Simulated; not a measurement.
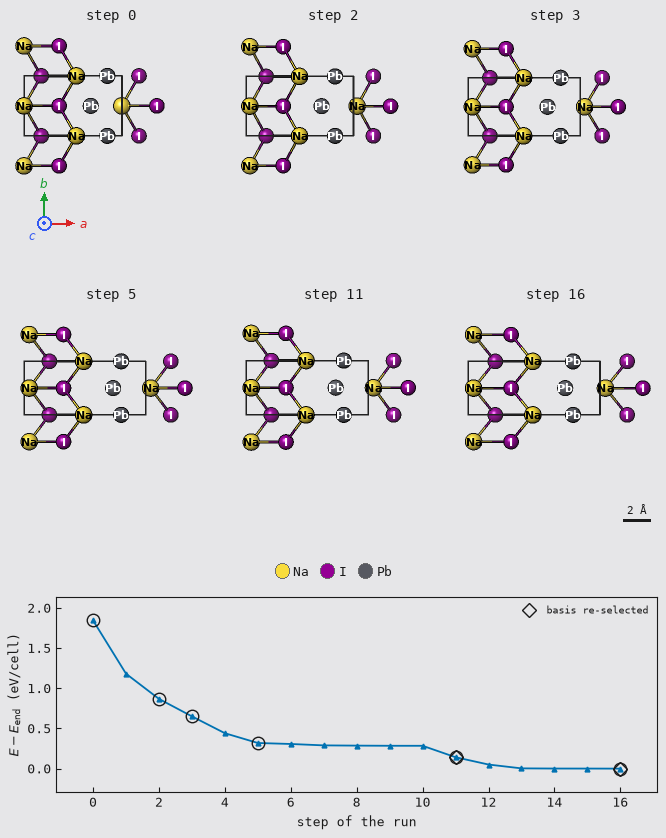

Frames of a relaxation of a crystal of Na2PbI (a generated structure, set up in Pmm2), marked on the history of the run. Style: ball-and-stick. Shown: the cell of the calculation, along the c axis.

The start is a swapped structure.

Computed with DFT, PAW plane waves, PBE. (plane-wave cutoff 420 eV; k-point mesh 5 × 7 × 4; occupations gaussian; smearing width 0.0914 eV; no spin polarisation; cell and atoms relaxed; at most 80 steps)

Question: Describe the path.

Answer: The energy falls by 1.845 eV per cell of the calculation in 14 accepted moves (16 points after the start). Largest force component: 0.65 eV/Å at the start, 0.004 eV/Å at the end. The pressure goes from 2.99 to 0.01 GPa. At 2 points the geometry stayed and the basis and grid were re-selected for the new cell (energy shift of 0.142 eV per cell of the calculation at most each time). The largest moves relative to the cell, 0.54 Å, are those of Pb atoms. By element the largest moves are Pb 0.54 Å, Na 0.42 Å, I 0.31 Å. The drawn cell changes as follows: a 7.269 → 9.799 Å (+34.8 %), b 4.458 → 3.976 Å (−10.8 %), c 7.516 → 6.848 Å (−8.9 %); the volume changes by +9.6 %. Some distances before and after: Na–Pb 3.078 → 3.546 Å, Na–Pb 3.006 → 3.461 Å, I–Na 3.211 → 3.098 Å, I–Na 3.188 → 3.256 Å. Among the angles between lasting bonds that change: Na–I–Na 133.1° → 117.2°, Na–I–Na 88.9° → 99.0°, I–Na–I 91.1° → 81.0°. The space group stays Pmmn (No. 59). The run took 6.3 min on 2 threads of Arm Neoverse V2 (shared host), peak memory 0.79 GiB. Energy changes below include the shifts from bases selected anew. From step 0 to 2: Na atoms move most (0.29 Å), volume +11.8 %, energy −0.977 eV per cell of the calculation. From step 2 to 3: I atoms move most (0.06 Å), volume +1.4 %, energy −0.217 eV per cell of the calculation. From step 3 to 5: Pb atoms move most (0.23 Å), volume −3.4 %, energy −0.331 eV per cell of the calculation. From step 5 to 11: Na atoms move most (0.03 Å), volume −2.9 %, energy −0.177 eV per cell of the calculation. From step 11 to 16: Pb atoms move most (0.03 Å), volume +3.2 %, energy −0.142 eV per cell of the calculation.

```csv
step,"E − E(0), meV/atom","largest force component, eV/Å","pressure, GPa","volume, Å³/atom",note
0,0.00,0.6467,2.99,30.440,
1,-82.91,0.2590,1.08,32.826,
2,-122.10,0.1117,0.40,34.018,
3,-149.28,0.1738,0.04,34.481,
4,-175.49,0.1007,-0.27,34.431,
5,-190.72,0.0433,-0.33,33.294,
6,-192.25,0.0314,-0.19,32.940,
7,-194.43,0.0577,-0.01,32.312,
8,-194.80,0.0227,0.10,32.171,
9,-195.04,0.0067,-0.07,32.389,
10,-195.07,0.0019,0.01,32.327,
11,-212.87,0.0030,0.86,32.327,"same geometry, new basis"
12,-224.24,0.0569,0.60,32.507,
13,-230.21,0.0368,0.14,33.125,
14,-230.47,0.0210,0.00,33.342,
15,-230.51,0.0041,0.01,33.353,
16,-230.60,0.0040,0.01,33.353,"same geometry, new basis"
```
